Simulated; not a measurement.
# States layer by layer in CO/Mg(0001)

The density of states of CO/Mg(0001), projected onto the atoms of each layer (PBEsol, 6 × 6 k-points in the plane). Symbols along the top name the layers, the dashed line is the Fermi level. The brightest or darkest 1 % of values share one colour.

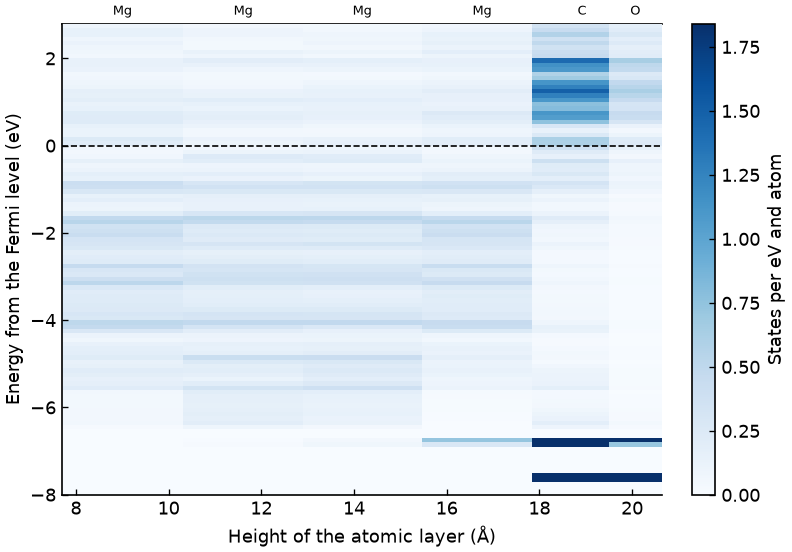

Within 1 eV of the Fermi level the C layer at 18.9 Å (one atom a cell, where full layers have four) has the most states, 0.45 per eV and atom, and the Mg layers at 11.6 and 14.2 Å the fewest, 0.15. There is one CO to 35.7 Å² of surface. CO sits on the upper face alone, on top of metal atoms; whether it would rather sit elsewhere isn't told here. The lower face is bare. Only some of the empty bands were computed, so the map stops below the last of them and may lack states near its top.

Run time: 2.4 min on 4 threads of Intel Xeon Platinum 8259CL at 2.50GHz (Skylake/Cascade Lake), shared host (relaxation of atoms and DOS, PBEsol, Mg16CO, 18 atoms, k-mesh 6×6×1, cutoff 420 eV).
